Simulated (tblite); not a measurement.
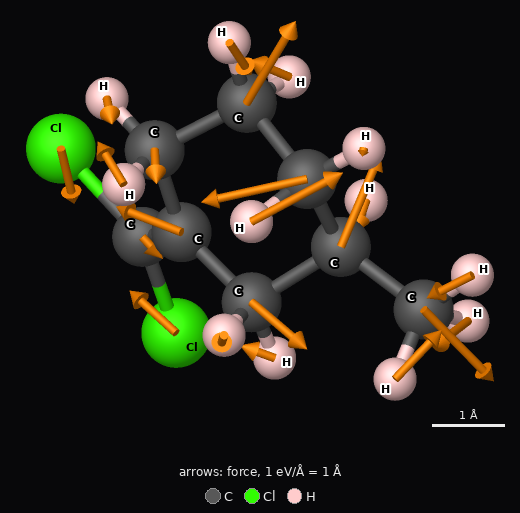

Starting geometry of C$_{8}$H$_{12}$Cl$_{2}$ with the computed forces as orange arrows. Style: ball-and-stick. Shown from a free direction.

Computed with tblite 0.8.0, GFN2-xTB geometry optimisation, gas phase. 

What follows when this structure is relaxed?

It isn't relaxed: the largest force vector, on a C atom, is 1.63 eV/Å. The final displacements follow the starting forces only in part (cosine between the two patterns 0.31). The energy falls by 0.859 eV in 86 geometry steps. The atom that moves furthest after the best rigid fit is an H atom (0.80 Å). Largest moves by element: H 0.80 Å, Cl 0.37 Å, C 0.16 Å. Some distances before and after: C–H 1.127 → 1.093 Å, C–C 1.505 → 1.531 Å, C–C 1.474 → 1.499 Å, C–Cl 1.749 → 1.730 Å. Bond angles that change, for instance: Cl–C–Cl 123.0° → 112.2°, H–C–H 115.0° → 107.7°, C–C–Cl 117.2° → 123.9°. Among other motions, torsion angles change about C–C by about 30°, C–C by about 20°.

Run time: the GFN2-xTB geometry optimisation behind this (22 atoms in its input) took 1 s of wall time on one thread of Intel Xeon Platinum 8581C, with a peak memory of 0.18 GiB. The host was shared with other jobs, which can slow a run.
